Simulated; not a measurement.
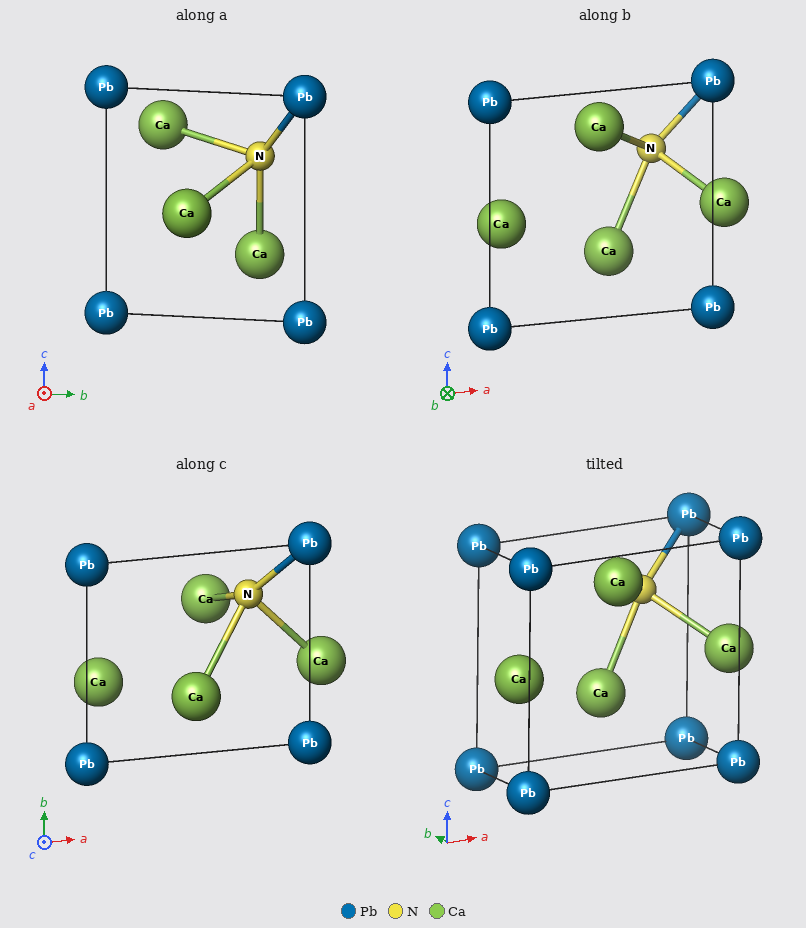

An orthographic ball-and-stick view of the structure, along the a axis, along the b axis, along the c axis and slightly off an axis. The edges of the simulation cell are marked.

Lattice parameters: a = 5.249 Å, b = 4.654 Å, c = 5.293 Å, α = 92.27°, β = 84.67°, γ = 84.72°. Put a along x and b in the xy plane.

> Put the structure into a POSCAR file, with free fractional coordinates to two decimals.

```
Pb N Ca
1.0
     5.249    0.000    0.000
     0.428    4.634    0.000
     0.492   -0.256    5.264
Pb N Ca
1 1 3
Direct
  0.00 0.00 0.00
  0.72 0.78 0.73
  0.53 0.77 0.29
  0.49 0.29 0.84
  0.05 0.41 0.46
```

The geometry is that of a made-up disordered cell, without relaxation. It was the input of a calculation with the program.

At this level of theory the cell isn't at rest (force components up to 1.5 eV/Å), so its distances can differ from those at equilibrium, the more so the softer the solid.

Timing: the run behind this (5 atoms in its input) took 7.8 s of wall time on 2 threads (processor not recorded). The program was a development build.
